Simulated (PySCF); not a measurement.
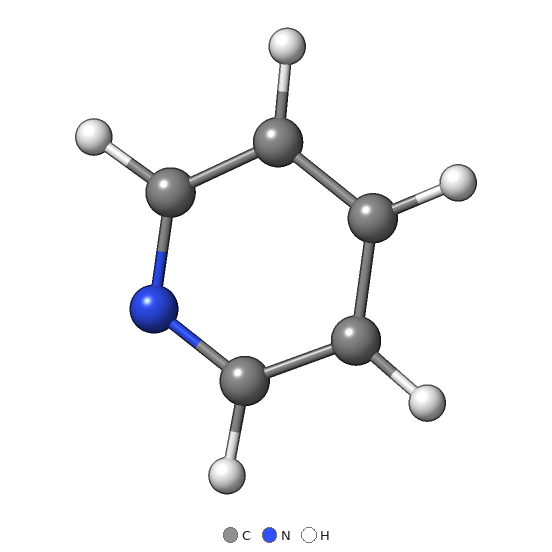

The picture shows a molecular structure as a ball-and-stick model. Every bond is drawn as one stick, whatever its order.

The geometry was computed by an optimisation with GFN2-xTB. No frequency run is at hand to confirm it as a minimum.

Question: What is the molecular formula?

Answer: C5H5N, 11 atoms: 5 carbon, 5 hydrogen and 1 nitrogen.

Question: Does it have rings?

Answer: Independent rings (smallest set): 1 of 6 members, 1 of them aromatic.

Question: How many bonds of each kind are drawn?

Answer: 5 C–H, 4 C–C, 2 C–N.

More results for the same structure follow; atom numbers are the same in all pictures, views and colours differ.

**Ring current**

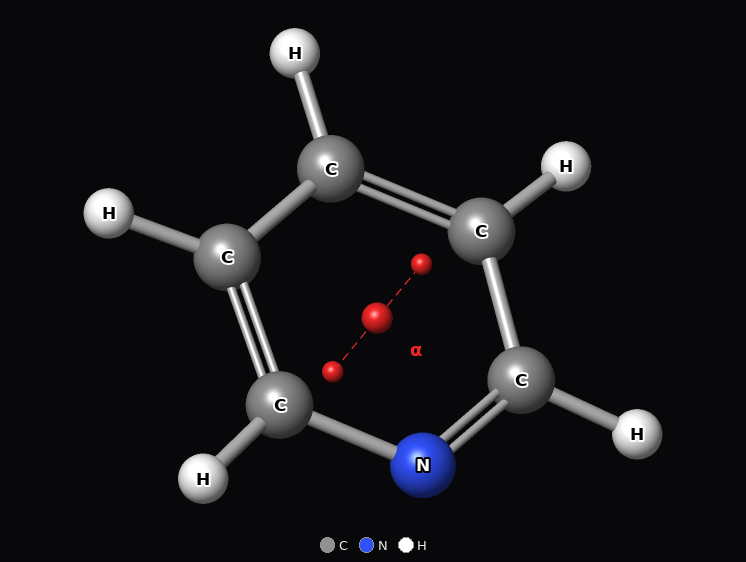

The small points mark where nucleus-independent chemical shifts (NICS) were computed: at the centre of each lettered ring and 1 Å above and below it. No frequency run is at hand to confirm it as a minimum. Method: GIAO PBE0/pcSseg-1 NMR shielding, non-relativistic, gas phase (PySCF 2.14.0).

Give NICS(0), NICS(1) and the out-of-plane component NICS(1)zz for each ring (means of the two sides).

```json
{"ring": "α", "members": "C5N", "NICS(0)": "−7.3", "NICS(1)": "−11.3", "NICS(1)zz": "−29.3"}
```

Values in ppm.

Question: What do the values say about the ring currents?

Answer: Ring α: diatropic, as in an aromatic ring. NICS is one index among several.

**Quadrupole coupling**

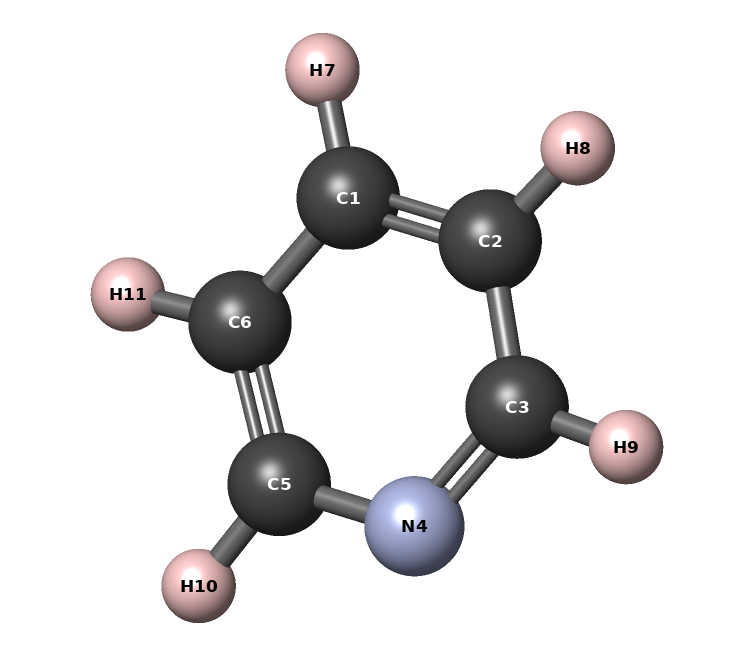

No frequency run is at hand to confirm it as a minimum. Electric field gradients from the ground-state density, PBE0/pcSseg-1 (PySCF 2.14.0), non-relativistic apart from any core potentials.

Give the largest field-gradient component, the quadrupole coupling constant and the asymmetry for 14N at N4 (Q = 20.44 mb).

```tsv
atom	V_zz (a.u.)	e²qQ/h (MHz)	η
N4	−1.156	−5.55	0.40
```

**NMR shielding**

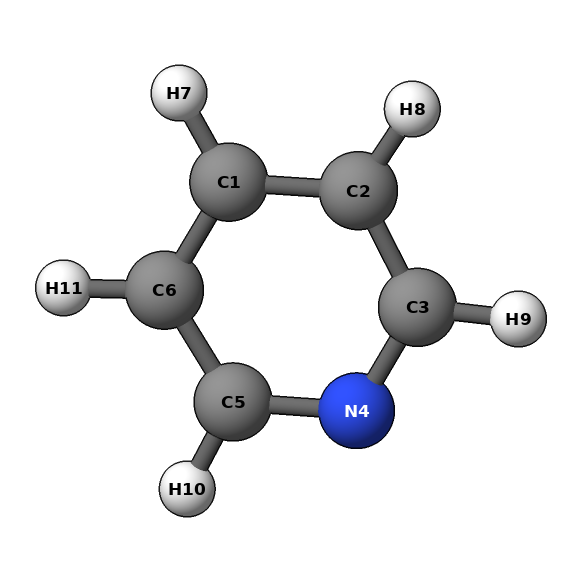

No frequency run is at hand to confirm it as a minimum. Properties computed with GIAO PBE0/pcSseg-1 NMR shielding, non-relativistic, gas phase (PySCF 2.14.0). Principal shieldings σ11 ≤ σ22 ≤ σ33, span Ω = σ33 − σ11, skew κ = 3(σiso − σ22)/Ω.

Give the shielding tensors of the N atoms.

| atom | σ11 | σ22 | σ33 | σiso | Ω | κ |
| --- | --- | --- | --- | --- | --- | --- |
| N4 | −414.0 | −176.9 | 308.4 | −94.1 | 722.4 | 0.34 |

Shieldings and span in ppm.

The PBE0/pcSseg-1 NMR shielding run behind this (11 atoms in its input) took 7.5 s (wall time) on one thread (processor not recorded).
